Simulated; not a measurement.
**C₄H₁₃Al₂ClO: geometry relaxation (part 2 of 2)**

Continued. System: C₄H₁₃Al₂ClO. Method: RKS PBE0-D4/def2-SVP. The input holds or restrains some coordinates.

Geometry of the input (Å):
```
Al -1.7343  -0.3568  0.4284
O  0.2811  -1.0351  -0.0490
C  -2.5653  -0.8312  -1.3178
C  -2.4805  -0.3593  2.2665
Al 1.7506  0.5645  -0.2292
Cl -0.3112  1.7945  0.7757
C  1.7383  1.6547  -1.8898
C  3.2204  -0.2213  0.8551
H  0.4887  -1.9394  -0.2590
H  -2.3847  -1.8921  -1.5257
H  -3.6487  -0.6952  -1.3236
H  -2.1615  -0.2758  -2.1690
H  -3.1417  0.5125  2.3285
H  -1.7293  -0.2354  3.0509
H  -3.0901  -1.2283  2.5215
H  0.7971  1.5616  -2.4412
H  2.5539  1.4670  -2.5908
H  1.8176  2.7073  -1.5919
H  2.9076  -0.6132  1.8278
H  4.0384  0.4815  1.0332
H  3.6534  -1.0605  0.2995
```

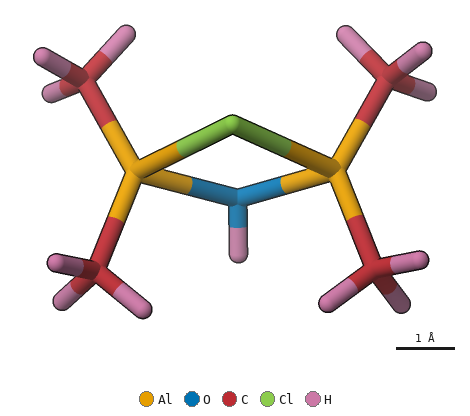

Figure 1. The geometry at step 11 of the log (stick view, seen at a tilt).

**Output, continued**
```
Atom 8 at     0.045366    -1.342371    -1.453181 Å, force    -0.003705     0.003598    -0.015093 eV/Å
Atom 9 at    -3.347526    -1.334528    -1.301367 Å, force    -0.002318     0.000729    -0.004814 eV/Å
Atom 10 at    -3.875704     0.274261    -0.767031 Å, force     0.018947    -0.013183    -0.002722 eV/Å
Atom 11 at    -2.609285     0.130265    -2.003390 Å, force    -0.006571    -0.008727     0.010465 eV/Å
Atom 12 at    -2.404431    -0.146460     2.764418 Å, force     0.011613    -0.008333    -0.010414 eV/Å
Atom 13 at    -0.732286    -0.749773     2.676285 Å, force    -0.020776    -0.003116    -0.005689 eV/Å
Atom 14 at    -2.094396    -1.844710     2.333031 Å, force     0.001755    -0.000947    -0.001118 eV/Å
Atom 15 at     1.339746     1.140804    -2.784189 Å, force     0.028468     0.002912     0.015616 eV/Å
Atom 16 at     2.835285     0.193905    -2.555697 Å, force    -0.023867     0.028354     0.019973 eV/Å
Atom 17 at     2.785096     1.906282    -2.087412 Å, force    -0.011728    -0.007501    -0.006998 eV/Å
Atom 18 at     1.907968    -0.105445     2.145384 Å, force     0.013894     0.005196    -0.007770 eV/Å
Atom 19 at     2.999115     1.224284     1.690512 Å, force    -0.000300     0.000429     0.002606 eV/Å
Atom 20 at     3.404382    -0.449240     1.242234 Å, force    -0.013697     0.006166    -0.003966 eV/Å
Dipole moment:     0.034973    -0.329260    -0.236364 e Å
```

**Trajectory as extended XYZ (Å, eV, eV/Å), 5 of the 21 frames kept, from step=1 to step=21**
```
21
Properties=species:S:1:pos:R:3:forces:R:3 step=1 energy=-32098.15982
Al   -1.7343   -0.3568    0.4284    2.4828   0.0694  -0.4135
O     0.2811   -1.0351   -0.0490   -0.6260   2.6702   0.4755
C    -2.5653   -0.8312   -1.3178    0.0586   0.3160   0.6782
C    -2.4805   -0.3593    2.2665    0.2139  -0.1278  -0.6453
Al    1.7506    0.5645   -0.2292   -2.2418  -1.2289   0.4589
Cl   -0.3112    1.7945    0.7757    0.2520  -1.2142  -0.5228
C     1.7383    1.6547   -1.8898    0.1301  -0.3696   0.5299
C     3.2204   -0.2213    0.8551   -0.4032   0.5438  -0.2964
H     0.4887   -1.9394   -0.2590    0.1170  -0.5598  -0.1601
H    -2.3847   -1.8921   -1.5257    0.1247  -0.2649   0.0551
H    -3.6487   -0.6952   -1.3236   -0.3689   0.0800   0.0136
H    -2.1615   -0.2758   -2.1690    0.2038   0.2098  -0.1020
H    -3.1417    0.5125    2.3285   -0.1644   0.2577  -0.0147
H    -1.7293   -0.2354    3.0509    0.2980   0.0343   0.0503
H    -3.0901   -1.2283    2.5215   -0.1836  -0.3392  -0.0137
H     0.7971    1.5616   -2.4412   -0.2425  -0.1139  -0.0028
H     2.5539    1.4670   -2.5908    0.3016  -0.1707  -0.1712
H     1.8176    2.7073   -1.5919   -0.0021   0.2159   0.1205
H     2.9076   -0.6132    1.8278   -0.2412  -0.0192   0.1486
H     4.0384    0.4815    1.0332    0.2407   0.2335   0.0399
H     3.6534   -1.0605    0.2995    0.0505  -0.2222  -0.2281
21
Properties=species:S:1:pos:R:3:forces:R:3 step=6 energy=-32098.60068
Al   -1.6490   -0.3172    0.4548    2.4359  -0.0119  -0.3000
O     0.2922   -1.1919   -0.0104   -0.6095   1.9452  -0.5081
C    -2.6064   -0.2825   -1.2425   -0.0987  -0.1662  -0.0561
C    -2.2614   -0.8131    2.2311   -0.1073   0.1640   0.0330
Al    1.6555    0.4973   -0.2079   -2.0864  -1.1247   0.5765
Cl   -0.3101    1.8916    0.7749    0.2808  -1.6125  -0.6006
C     1.7632    1.0531   -2.0740    0.0734   0.2065   0.0437
C     3.0606    0.2605    1.1133    0.1296  -0.0825  -0.0404
H     0.2445   -1.7311   -0.8320    0.0369   0.5572   0.7562
H    -2.7214   -1.3131   -1.6442    0.0243   0.2360   0.1059
H    -3.6239    0.1355   -1.1385    0.0916  -0.0230  -0.0037
H    -2.0767    0.3113   -2.0038    0.0068   0.0158  -0.0004
H    -2.9777   -0.0472    2.5880    0.0756  -0.1242  -0.0130
H    -1.4327   -0.8475    2.9548    0.0157  -0.0099  -0.0137
H    -2.7810   -1.7869    2.2545    0.0457   0.0544  -0.0489
H     0.8125    0.9048   -2.6090   -0.0154  -0.0102  -0.0049
H     2.5648    0.5519   -2.6466   -0.0728   0.0204   0.0935
H     1.9770    2.1419   -2.0940   -0.0247  -0.1920  -0.0476
H     2.6529    0.0526    2.1148   -0.0146   0.0207  -0.0111
H     3.7260    1.1385    1.1886   -0.0574  -0.0525  -0.0050
H     3.6911   -0.6085    0.8283   -0.1296   0.1894   0.0446
21
Properties=species:S:1:pos:R:3:forces:R:3 step=11 energy=-32098.64504
Al   -1.6468   -0.3415    0.4233    2.4114   0.1631  -0.4929
O     0.2592   -1.2063   -0.1844   -0.5126   2.3811   0.3887
C    -2.7178   -0.2001   -1.1956   -0.0096  -0.0149  -0.0063
C    -2.0843   -0.8927    2.2310   -0.0064  -0.0026   0.0036
Al    1.6481    0.4727   -0.2369   -2.2197  -0.9826   0.4334
Cl   -0.3468    1.9041    0.6262    0.3088  -1.6125  -0.4658
C     1.8762    0.9325   -2.1145    0.0440   0.0101  -0.0334
C     2.9109    0.3432    1.2303    0.0050   0.0301   0.0059
H     0.1644   -1.5543   -1.0833    0.0181   0.0498   0.1405
H    -3.0032   -1.1913   -1.5882   -0.0017   0.0112   0.0100
H    -3.6518    0.3563   -1.0106    0.0121  -0.0048   0.0013
H    -2.1693    0.3324   -1.9893   -0.0076  -0.0019   0.0096
H    -2.8209   -0.2100    2.6867    0.0179  -0.0086  -0.0075
H    -1.1894   -0.8995    2.8729   -0.0096   0.0051  -0.0088
H    -2.5188   -1.9067    2.2466    0.0099   0.0155  -0.0063
H     0.9160    0.9037   -2.6557    0.0264   0.0028   0.0107
H     2.5746    0.2434   -2.6228   -0.0408   0.0375   0.0218
H     2.2849    1.9520   -2.2290   -0.0163  -0.0546   0.0150
H     2.4027    0.0805    2.1715    0.0066  -0.0085  -0.0164
H     3.4309    1.3034    1.3883   -0.0135  -0.0243  -0.0050
H     3.6809   -0.4219    1.0335   -0.0224   0.0090   0.0020
21
Properties=species:S:1:pos:R:3:forces:R:3 step=16 energy=-32098.65492
Al   -1.6493   -0.3378    0.3700    2.3406   0.1630  -0.6539
O     0.2268   -1.1804   -0.3514   -0.4725   2.4163   0.6610
C    -2.8777   -0.2727   -1.1388    0.0343  -0.0042  -0.0092
C    -1.9008   -0.8524    2.2246    0.0086   0.0048  -0.0194
Al    1.6304    0.4857   -0.2828   -2.2136  -0.9666   0.2552
Cl   -0.4041    1.9470    0.4236    0.3403  -1.6343  -0.3417
C     2.0539    0.9663   -2.1214   -0.0343   0.0104   0.0251
C     2.7400    0.3077    1.2999   -0.0250   0.0072  -0.0085
H     0.1122   -1.4532   -1.2722    0.0089   0.0211   0.0789
H    -3.2466   -1.2759   -1.4127    0.0103   0.0060   0.0070
H    -3.7603    0.3409   -0.8951   -0.0106   0.0113   0.0013
H    -2.4059    0.1713   -2.0308   -0.0142  -0.0103   0.0268
H    -2.6254   -0.1900    2.7258    0.0032   0.0001   0.0021
H    -0.9537   -0.7983    2.7845   -0.0124  -0.0007  -0.0101
H    -2.2826   -1.8840    2.3046    0.0060   0.0084  -0.0028
H     1.1426    1.1374   -2.7169    0.0092  -0.0081   0.0100
H     2.6454    0.1825   -2.6223    0.0147  -0.0220  -0.0117
H     2.6482    1.8941   -2.1595    0.0023   0.0041   0.0095
H     2.1523   -0.0512    2.1599    0.0088   0.0063  -0.0186
H     3.1941    1.2719    1.5822   -0.0081  -0.0081  -0.0052
H     3.5604   -0.4088    1.1287    0.0034  -0.0048   0.0040
21
Properties=species:S:1:pos:R:3:forces:R:3 step=21 energy=-32098.65885
Al   -1.6467   -0.3265    0.3300    2.2782   0.1863  -0.8806
O     0.1841   -1.1513   -0.5173   -0.3888   2.3982   1.0551
C    -2.9943   -0.3151   -1.0720   -0.0080   0.0181   0.0024
C    -1.7266   -0.8131    2.2058    0.0138   0.0169   0.0118
Al    1.6097    0.4856   -0.3199   -2.2569  -0.9553   0.0200
Cl   -0.4472    1.9813    0.2331    0.3723  -1.6416  -0.1871
C     2.1949    0.9748   -2.1087    0.0071  -0.0191  -0.0220
C     2.5725    0.2670    1.3495   -0.0094  -0.0091   0.0103
H     0.0454   -1.3424   -1.4532   -0.0037   0.0036  -0.0151
H    -3.3475   -1.3345   -1.3014   -0.0023   0.0007  -0.0048
H    -3.8757    0.2743   -0.7670    0.0189  -0.0132  -0.0027
H    -2.6093    0.1303   -2.0034   -0.0066  -0.0087   0.0105
H    -2.4044   -0.1465    2.7644    0.0116  -0.0083  -0.0104
H    -0.7323   -0.7498    2.6763   -0.0208  -0.0031  -0.0057
H    -2.0944   -1.8447    2.3330    0.0018  -0.0009  -0.0011
H     1.3397    1.1408   -2.7842    0.0285   0.0029   0.0156
H     2.8353    0.1939   -2.5557   -0.0239   0.0284   0.0200
H     2.7851    1.9063   -2.0874   -0.0117  -0.0075  -0.0070
H     1.9080   -0.1054    2.1454    0.0139   0.0052  -0.0078
H     2.9991    1.2243    1.6905   -0.0003   0.0004   0.0026
H     3.4044   -0.4492    1.2422   -0.0137   0.0062  -0.0040
```

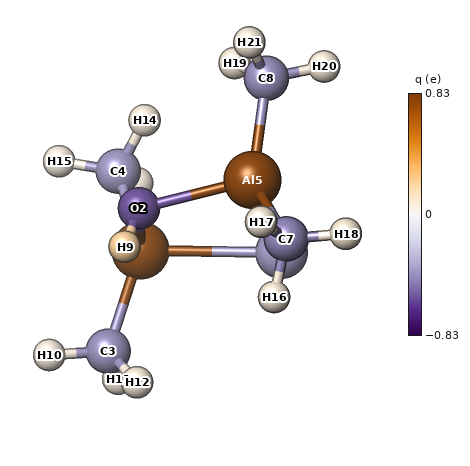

Figure 2. Mulliken charges, as the colour of each atom (ball-and-stick view, seen at an oblique angle; atoms are numbered from 1 in the order of the input). By element: Al +0.79, O −0.57, C −0.44 to −0.43, Cl −0.41 and H +0.07 to +0.21 e.

Timing: the PBE0-D4/def2-SVP run behind this (21 atoms in its input) took 72 s on one NVIDIA H100 GPU, with 4 threads of AMD EPYC 7R13. Command: `dft run in.yaml --threads 4 --pin off --events-out ev --progress --plain --max-ram 66560MiB --backend cuda --devices 0, --max-vram 37GiB`. The host and GPU were shared, so the time is rough. The program was a development build.
